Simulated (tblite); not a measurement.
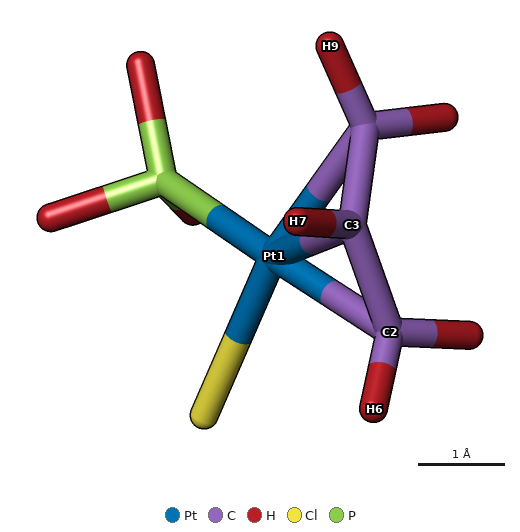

Figure 1. The structure as given in the input (stick view, seen at a tilt; atoms are numbered from 1 in the order of the input). Sticks mark near contacts. Bond lengths as drawn: Cl–Pt 2.31 Å, C–C 1.41 Å, C–H 1.08 to 1.09 Å, C–Pt 2.11 to 2.13 Å, H–P 1.38 to 1.39 Å and P–Pt 2.26 Å.

# Run report: C3H8ClPPt, relaxed scan

C3H8ClPPt (Pt(allyl)Cl(PH3)), SMILES [PH3]->[Pt+]12([Cl])<-[CH2]=[CH]->1[CH2-]->2, computed with GFN2-xTB relaxed scan under a harmonic restraint, gas phase (tblite 0.8.0).

Input:
```
{"job": {"xc": "GFN2-xTB", "basis": "xTB", "coordinate": [["t", [9, 0, [1, 2, 3], 1], 0.5], ["t", [10, 0, [1, 2, 3], 1], 0.5]], "kind": "drive"}, "charge": 0, "multiplicity": 1}
Pt     0.251969     0.040277    -0.351400
C      1.679616     0.356983     1.187376
C      0.686551    -0.538240     1.634434
C     -0.666138    -0.132653     1.564359
H      1.561361     1.423360     1.385110
H      2.708849     0.020770     1.160677
H      0.933505    -1.582258     1.819847
H     -0.920344     0.898523     1.806144
H     -1.432235    -0.850985     1.826934
Cl     1.476028     0.534462    -2.252203
P     -1.268697    -0.041727    -2.020526
H     -0.981677    -0.900467    -3.059602
H     -1.399089     1.103773    -2.777663
H     -2.630385    -0.332302    -1.945644
```

The first line tells a small driver script what to run in tblite; the rest is the geometry in Å.

Run as:
```bash
OMP_NUM_THREADS=1 python <driver script> task.json out
```

The program's output:
```
point  coordinate     E/eV
  0    -66.100     -602.26826
  1    -51.700     -602.15532
  2    -37.200     -601.98374
  3    -22.500     -601.76804
  4     -6.200     -601.56134
  5      9.500     -601.65287
  6     24.600     -601.64875
  7     40.100     -601.59050
  8     54.700     -601.65616
  9     71.500     -602.11760
 10     85.400     -602.26682
 11     99.600     -602.30847
```

Results in brief:

- outcome: converged
- hardware: 1 CPU thread, shared host
- wall time: 9.5 s
- peak memory: 0.18 GiB

Hardware used: one thread of AMD EPYC 7R43. The machine was shared with other jobs.
